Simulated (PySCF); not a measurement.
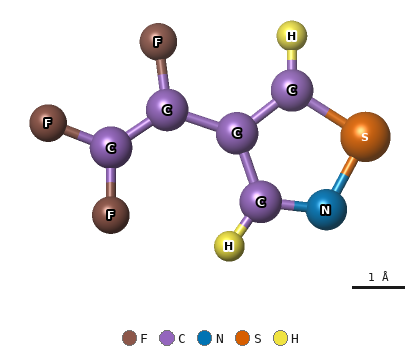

Figure 1. The structure (ball-and-stick view, seen on its broad side). Bond lengths as drawn: C–C 1.34 to 1.45 Å, C–F 1.32 to 1.35 Å, C–H 1.07 Å, C–N 1.30 Å, C–S 1.70 Å and N–S 1.63 Å.

**Run report: C5H2F3NS, spin–spin coupling calculation**

C5H2F3NS, computed with PBE0/cc-pVDZ indirect spin-spin coupling, non-relativistic, gas phase (PySCF 2.14.0).

Some settings of this run were made unusual or wrong on purpose. The geometry comes from this level: GFN2-xTB.

Input file
```
{"job": {"kind": "j", "xc": "PBE0", "basis": "cc-pVDZ", "scf": {"conv": 0.001, "max_cycle": 56}}, "charge": 0, "multiplicity": 1}
F      3.302767    -0.148596     0.496502
C      2.034541    -0.421829     0.234396
F      1.904854    -1.661286    -0.219931
C      1.020117     0.430754     0.402888
F      1.326320     1.658287     0.874593
C     -0.382751     0.198580     0.138605
C     -0.978595    -0.992362    -0.359651
N     -2.269187    -0.950886    -0.513473
S     -2.880456     0.496989    -0.081887
C     -1.365030     1.143971     0.344244
H     -0.458073    -1.898014    -0.612016
H     -1.253309     2.143704     0.710997
```

The first line tells a small driver script what to run in PySCF; the rest is the geometry in Å.

Command:
```bash
OMP_NUM_THREADS=1 python <driver script> task.json out
```

Output
```
final grid: 124336 points
cycle   1  E = -943.3676527156  dE =  2.124e+00  |g| = 7.821e-01  |ddm| = 7.145e+00
cycle   2  E = -943.2067630778  dE =  1.609e-01  |g| = 1.232e+00  |ddm| = 2.819e+00
cycle   3  E = -943.4788110357  dE = -2.720e-01  |g| = 8.980e-02  |ddm| = 1.742e+00
cycle   4  E = -943.4794846747  dE = -6.736e-04  |g| = 7.006e-02  |ddm| = 2.171e-01
cycle   5  E = -943.4806575298  dE = -1.173e-03  |g| = 1.158e-02  |ddm| = 1.130e-01
cycle   6  E = -943.4806797473  dE = -2.222e-05  |g| = 7.097e-03  |ddm| = 2.534e-02
converged SCF energy = -943.4806797473

Indirect spin-spin couplings (Hz)
  i      j    bonds     total        FC       PSO       DSO        SD
  0 F    1 C    1   -260.874  -231.984   -21.997     1.268    -8.161
  0 F    2 F    2     44.396    61.644   -38.774    -0.574    22.100
  0 F    3 C    2     27.801    35.727   -19.323    -0.041    11.438
  0 F    4 F    3     65.146    11.515    12.810     0.180    40.641
  0 F    5 C    3     -4.515    -1.932    -0.494    -0.240    -1.849
  0 F    6 C    4      2.125     1.589    -0.665    -0.181     1.382
  0 F    7 N    5      1.112     0.085     0.043     0.091     0.893
  0 F    8 S    5      3.290     0.243     1.521    -0.063     1.589
  0 F    9 C    4     13.938     5.480     2.968    -0.210     5.699
  0 F   10 H    5     -0.840    -0.018    -0.126    -0.852     0.156
  0 F   11 H    5     -1.326    -1.932     1.275    -0.780     0.111
  1 C    2 F    1   -238.046  -213.845   -18.617     1.281    -6.865
  1 C    4 F    2     49.779    41.791    -5.613     0.139    13.462
  1 C   10 H    4     -0.368    -0.442    -0.143     0.217         -
  1 C   11 H    4     -1.689    -1.723     0.220    -0.186         -
  2 F    3 C    2     57.797    55.405    -9.688     0.022    12.060
  2 F    4 F    3   -109.388     6.653  -135.746    -1.479    21.184
  2 F    5 C    3     -9.618    -7.512    -0.061     0.171    -2.215
  2 F    6 C    4     13.466    11.113     0.526     0.328     1.498
  2 F    7 N    5     -0.506    -0.929    -0.199     0.027     0.595
  2 F    8 S    5      0.384     0.210    -0.566    -0.049     0.790
  2 F    9 C    4      5.979     3.507    -1.181    -0.174     3.827
  2 F   10 H    5      1.562     1.578    -2.457     2.159     0.282
  2 F   11 H    5     -2.713    -1.708     0.306    -0.983    -0.328
  3 C    4 F    1   -184.924  -204.085    12.909     1.205     5.048
  3 C   10 H    3      0.015    -0.106    -0.038     0.158         -
  3 C   11 H    3      2.503     2.484    -0.088     0.107         -
  4 F    5 C    2     22.619    25.297    -4.305     0.142     1.485
  4 F    6 C    3      1.055     0.913     0.304    -0.221     0.058
  4 F    7 N    4     -1.866    -0.562    -0.513     0.104    -0.895
  4 F    8 S    4     -0.398    -0.396     0.409    -0.050    -0.360
  4 F    9 C    3     -4.749    -0.832    -1.966     0.221    -2.172
  4 F   10 H    4     -1.250    -0.353     0.222    -1.128     0.009
  4 F   11 H    4      2.661     2.306    -1.072     1.275     0.151
  5 C   10 H    2     11.104    11.794    -0.584    -0.106         -
  5 C   11 H    2      1.741     2.847    -0.907    -0.198         -
  6 C   10 H    1    175.208   174.449    -0.479     1.238         -
  6 C   11 H    3      6.842     7.216     0.110    -0.484         -
  7 N   10 H    2    -11.325   -12.402     0.982     0.095         -
  7 N   11 H    3      1.907     1.436     0.230     0.241         -
  8 S   10 H    3      5.293     5.477    -0.022    -0.161         -
  8 S   11 H    2      5.329     6.566    -1.164    -0.073         -
  9 C   10 H    3      3.323     3.700     0.095    -0.473         -
  9 C   11 H    1    170.796   170.198    -0.553     1.151         -
 10 H   11 H    4     -0.877    -0.079     1.266    -2.064         -
```

What the run reported

- outcome: converged
- total energy: −943.480680 hartree
- HOMO: −6.78 eV
- LUMO: −1.23 eV
- dipole moment: 0.93 D
- hardware: 1 CPU thread, shared host
- wall time: 56 s
- peak memory: 0.8 GiB

Some settings of this run were drawn to be unusual or wrong. It converged; results that depend on the unusual settings are not reference values.

Hardware: one thread of Arm Neoverse N1. The machine was shared with other jobs.
